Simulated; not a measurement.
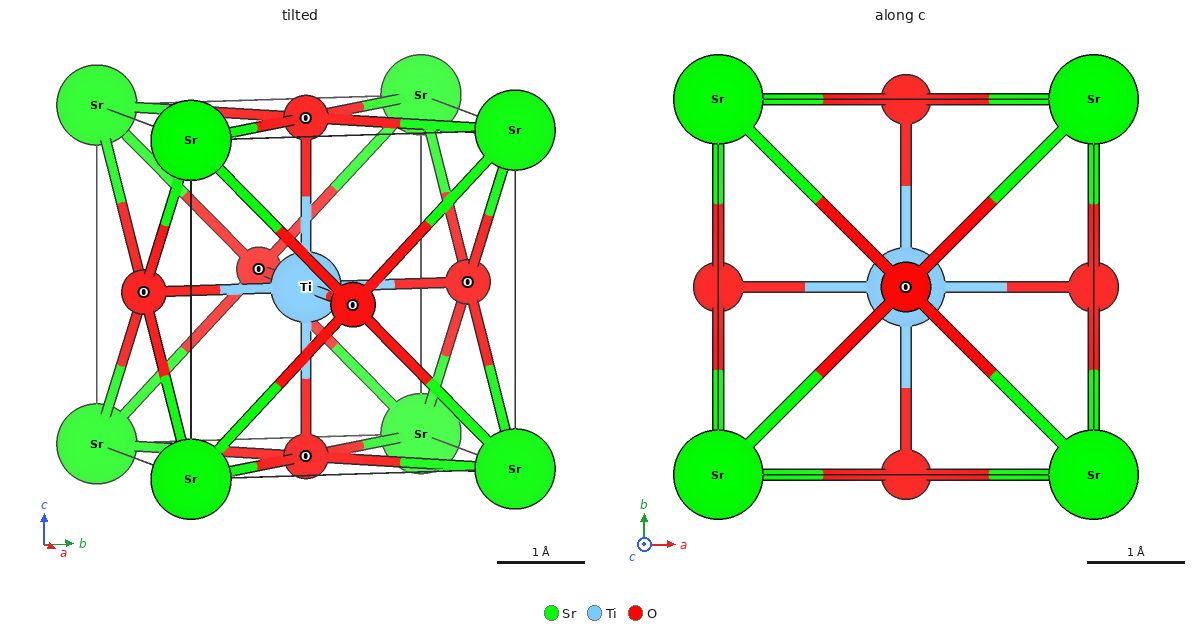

Structure drawing (ball-and-stick), viewed slightly off an axis and along the c axis. The parallelepiped is the unit cell.

SrTiO₃, a = 3.91 Å, b = 3.91 Å, c = 3.95 Å, α = 90.00°, β = 90.00°, γ = 90.00°.

The numbers come from DFT, r2SCAN, plane waves, PAW, using an energy cutoff of 500 eV, k-grid 6×6×6, no spin polarisation.

### Does it come out as a metal, or with a gap?

A semiconductor at this level, with a gap of 2.22 eV, indirect; the smallest direct gap is 2.60 eV.

### State the electronic part of the dielectric constant.

ε∞ averages 5.7.

The cell started as a structure type filled with these elements by a generator (whether the compound takes this form wasn't checked). The cell was then strained or its atoms displaced on purpose. An electronic-structure calculation with the program was run on it.

Time and hardware: the run behind this (5 atoms in its input) took 36 s on one NVIDIA H100 GPU, with 2 threads of AMD EPYC 7R13 (Zen 3). The host was shared, so the time is rough. The program was a development build.
